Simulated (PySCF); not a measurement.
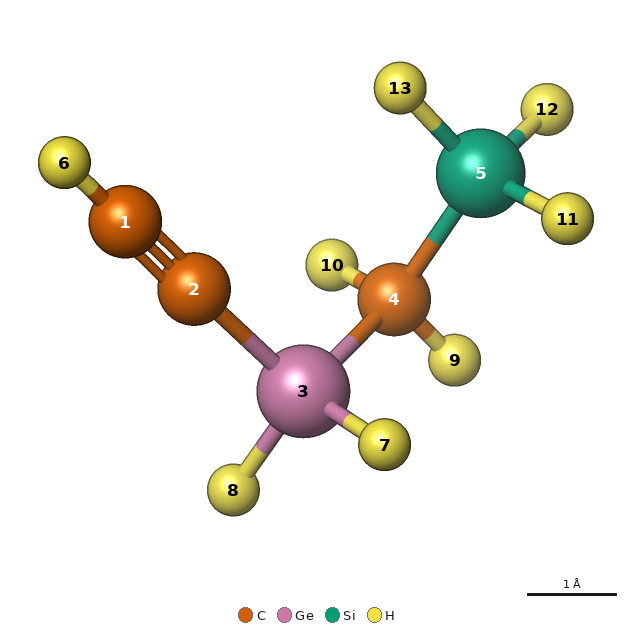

Orthographic view with a scale bar. The geometry was computed by an optimisation with PBE0-D3(BJ)/def2-SVP. No frequency run is at hand to confirm it as a minimum.

Reconstruct the coordinates (Å) as seen: x to the right, y up, z towards the viewer, origin at the mean of the atomic positions.

```xyz
13
C3H8GeSi
C   -2.49   0.55   1.58
C   -1.71  -0.21   1.04
Ge  -0.47  -1.37   0.17
C    0.56  -0.33  -1.12
Si   1.54   1.10  -0.39
H   -3.18   1.22   2.06
H    0.45  -1.98   1.25
H   -1.26  -2.49  -0.52
H    1.25  -1.02  -1.64
H   -0.15   0.06  -1.87
H    2.53   0.58   0.61
H    2.29   1.82  -1.46
H    0.63   2.07   0.29
```

Timing: the PBE0-D3(BJ)/def2-SVP geometry optimisation behind this (13 atoms in its input) needed 69 s of wall time on one thread of Intel Xeon Platinum 8259CL, with a peak memory of 0.53 GiB. The host was shared with other jobs.
